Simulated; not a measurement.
## Single-point calculation, with input and output: TlCl

System: TlCl (Pm-3m, 2 atoms in the cell).
Method: DFT PBE, scalar-relativistic, plane waves, PAW, no spin polarisation.

Figures and captions count atoms from 1; the log counts them from 0 in places.

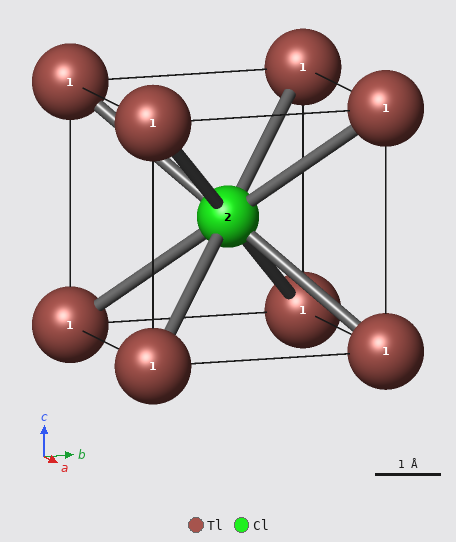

**Figure 1.** The structure (ball-and-stick view of the cell of the calculation, seen slightly off an axis; atoms are numbered from 1 in the order of the input). Near neighbours in the crystal (not all of them lie inside the picture): Tl has 8 Cl at 3.33 Å; Cl has 8 Tl at 3.33 Å.

Input:
```yaml
crystal:
  lattice:
    - [3.846734511, 0.0, 0.0]
    - [0.0, 3.846734511, 0.0]
    - [0.0, 0.0, 3.846734511]
  atoms:
    - { symbol: Tl, position: [0.0, 0.0, 0.0] }
    - { symbol: Cl, position: [0.5, 0.5, 0.5] }
basis:
  ecutwfc: 420
  ecutrho_ratio: 4
kpoints:
  mp_grid: { grid: [10, 10, 10] }
hamiltonian:
  xc: pbe
scf:
  occupations: { method: gaussian, width: 0.05 }
output:
  forces: true
  stress: true
  eigenvalues: true
```

Machine: 8 threads of Arm Neoverse V2, 24 GiB of memory available, shared host.

Command:
```bash
dft run input.yaml --threads 8 --pin off --max-ram 15360MiB --backend cpu --events-out ev --progress --plain --runs-dir out
```

What the program printed:
```
Engine: dft, aarch64-unknown-linux-gnu
Pseudopotentials: kind: paw
Pseudopotential: Tl, paw, valence charge 13, recommended cutoff 420 eV (normal), Tl.paw
Pseudopotential: Cl, paw, valence charge 7, recommended cutoff 420 eV (normal), Cl.paw
Functional definition: PBE
  parameter kappa = 0.804
  parameter beta = 0.06672455060314922
  exchange = pbe_x(kappa = kappa, mu = beta*pi^2/3)
  correlation = pbe_c(beta = beta)
Crystal: 2 atoms, lattice volume = 56.922 Å³
Basis set: ecut = 420 eV, 1141 PW (Γ), exchange–correlation on 54×54×54 points (8 copies of the dense FFT grid, shifted against one another)
Bands: 14, of which v1, the nominal top of the filled ones, is band 10 counted from 1 (9 counted from 0)
Symmetry: 48 space group operations
Space group: Pm-3m (ITA 221), of the structure as read, at distance tolerance 3.8e-5 Å
k-points: 56 of 1000
Non-local potential: Tl, projectors of the file, l = 0: 2, l = 1: 2, l = 2: 2, l = 3: 1
Non-local potential: Cl, projectors of the file, l = 0: 2, l = 1: 2, l = 2: 2
PAW form: soft (Blöchl's): semilocal exchange-correlation on the pseudo side does not see the compensation charge
PAW one-centre angular grid: Tl, 590 points (default); XC on 64 Gauss nodes
PAW one-centre angular grid: Cl, 110 points (default); XC on 64 Gauss nodes
Initial density: superposition of atomic densities (neutral atoms: chi_scale 0, normalization atom), corrected by the library's trained network
Initial wavefunctions: pseudopotential atomic-orbital guess
Functional: x = pbe(κ = 0.804, μ = 0.2195149727645171), c = pbe(β = 0.06672455060314922)
SCF iter   1: F=—  HF=-12525.603644 eV  |F-HF|=—  |Δ(HF+E_count)|=         —  Δρ=4.72e-4  dr2=1.15e-4  ethr=1.77e-3  ⟨swp⟩=6.1  Hψ=4396  notcnv=0
preconditioner: auto → none  [insulator: Δε(μ)=2.089 eV  Ē_g=13.411 eV  σ=0.050 eV  W_gap=1.00  n_scr=6 (ndim 8)  ℏωp=22.0 eV  f_vac=0.000  D(μ)=0.00/eV (n_scr^D=0)  ε∞_Penn≈3.7]
SCF iter   2: F=—  HF=-12525.602939 eV  |F-HF|=—  |Δ(HF+E_count)|=   7.05e-4  Δρ=9.89e-4  dr2=1.06e-3  ethr=5.77e-7  ⟨swp⟩=3.0  Hψ=1964  notcnv=0
SCF iter   3: F=—  HF=-12525.602755 eV  |F-HF|=—  |Δ(HF+E_count)|=   1.84e-4  Δρ=6.45e-4  dr2=4.52e-4  ethr=5.77e-7  ⟨swp⟩=2.0  Hψ=1344  notcnv=0
SCF iter   4: F=—  HF=-12525.602656 eV  |F-HF|=—  |Δ(HF+E_count)|=   9.92e-5  Δρ=3.02e-4  dr2=9.73e-5  ethr=5.77e-7  ⟨swp⟩=2.0  Hψ=1344  notcnv=0
SCF iter   5: F=—  HF=-12525.602634 eV  |F-HF|=—  |Δ(HF+E_count)|=   2.20e-5  Δρ=1.32e-4  dr2=5.24e-6  ethr=4.86e-7  ⟨swp⟩=2.0  Hψ=1344  notcnv=0
SCF iter   6: F=—  HF=-12525.602714 eV  |F-HF|=—  |Δ(HF+E_count)|=   7.98e-5  Δρ=4.70e-4  dr2=2.30e-4  ethr=2.62e-8  ⟨swp⟩=3.0  Hψ=1507  notcnv=0
SCF iter   7: F=—  HF=-12525.602647 eV  |F-HF|=—  |Δ(HF+E_count)|=   6.66e-5  Δρ=1.25e-4  dr2=1.62e-5  ethr=2.62e-8  ⟨swp⟩=3.0  Hψ=1464  notcnv=0
SCF iter   8: F=—  HF=-12525.602643 eV  |F-HF|=—  |Δ(HF+E_count)|=   4.08e-6  Δρ=5.36e-5  dr2=2.99e-6  ethr=2.62e-8  ⟨swp⟩=2.0  Hψ=1127  notcnv=0
SCF iter   9: F=—  HF=-12525.602642 eV  |F-HF|=—  |Δ(HF+E_count)|=   8.54e-7  Δρ=1.37e-5  dr2=1.98e-7  ethr=1.49e-8  ⟨swp⟩=2.0  Hψ=914  notcnv=0
SCF iter  10: F=-12525.602642 eV  HF=-12525.602642 eV  |F-HF|=9.09e-12  |Δ(HF+E_count)|=   5.80e-8  Δρ=1.70e-7  dr2=1.08e-11  ethr=5.00e-10  ⟨swp⟩=4.0  Hψ=2664  notcnv=0
SCF 1 converged in 10 iterations: F = -12525.602642 eV  dr2 = 1.08e-11
  greatest PAW one-centre occupation: 0.967 electrons in one spin orbital (limit 2), on the Tl atom at site 0 (counted from 0), in its partial waves of l = 2
```

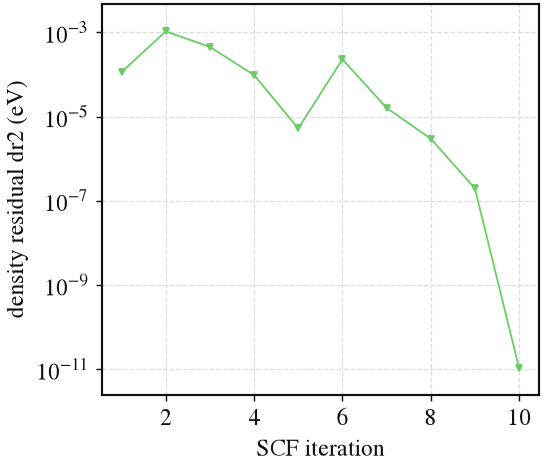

**Figure 2.** Convergence of the self-consistent field: density residual dr2 against the SCF iteration. The residual falls unevenly and jumps up by a factor of two or more 2 times on the way down.

```
SCF converged after 10 iterations
Free energy (F): -12525.602642 eV
Harris-Foulkes:  -12525.602642 eV  (|F-HF|=9.09e-12)
Internal energy: -12525.602642 eV  (E = F + TS)
E sigma→0 (E₀):  -12525.602642 eV
Fermi energy:    6.130055 eV
--- Per-component energies (eV) ---
  E_band       = -40.806493
  E_kinetic    = 492.256161
  E_local      = -1198.684643  (includes V_loc(G=0)·N_el)
  E_nonlocal   = 346.404419
  E_hartree    = 424.639582
  E_xc         = -338.402589
  E_vxc        = -264.396421  (∫ρ·V_xc dr)
  E_paw        = -10820.954406  (= ΣΔE_a)
  E_vpaw       = -265.665228  (= ΣTr[D̂ρ^β])
  E_aug_tail   = 0.000125  (compensation charges beyond the density's cutoff)
  E_ewald      = -1430.861290
  E_smearing   = -0.000000  (= −TS)
  E_closure    = -0.000000  (closes the sum)
  Σ components = -12525.602642   (vs F -12525.602642, Δ=0.00e0)
--- Forces (eV/Å), atoms counted from 1 ---
  atom   1  Tl    -0.00000000    -0.00000000     0.00000000
  atom   2  Cl     0.00000000    -0.00000000    -0.00000000
  max |Σ_I F_I| component: 5.29e-30 eV/Å
--- Stress (GPa, compression-positive) ---
        1.009976      -0.000000       0.000000
       -0.000000       1.009976       0.000000
        0.000000       0.000000       1.009976
  P = ⅓ Tr σ = 1.0100 GPa (10.100 kbar)
--- Band table (eV; the first three rows and the last of 56) ---
  k-point 0: bands = ["-8.6457", "-4.8465", "-4.8465", "-4.6085", "-4.6085", "-4.6085", "0.5498", "3.5927", "3.5927", "3.5927", "12.8608", "12.8608", "12.8608", "12.8958"]
  k-point 1: bands = ["-8.6238", "-4.8452", "-4.8300", "-4.6161", "-4.6161", "-4.6078", "0.4607", "3.6304", "3.6304", "3.6715", "11.6578", "12.7422", "12.7422", "12.9567"]
  k-point 2: bands = ["-8.5651", "-4.8417", "-4.7875", "-4.6357", "-4.6357", "-4.6060", "0.2357", "3.7314", "3.7314", "3.9082", "10.2243", "12.4314", "12.4314", "13.1336"]
  k-point 55: bands = ["-8.1107", "-4.7835", "-4.7835", "-4.7835", "-4.5405", "-4.5405", "2.9193", "3.1062", "3.1062", "3.1062", "7.6507", "7.6507", "7.6507", "17.8598"]
```

Key numbers:

- outcome: converged
- space group (tolerance 0.01 Å): Pm-3m (221)
- electrons treated: 20
- free energy: −12525.6026 eV
- Fermi energy: 6.130 eV
- gap on the k-point mesh: 2.10 eV
- pressure: 1.01 GPa
- largest force (length of the vector): under 0.001 eV/Å
- wall time: 0.96 s (CPU time 3.1 s)
- peak memory: 0.36 GiB

Notes:

Spin–orbit coupling is left out, which matters for Tl.
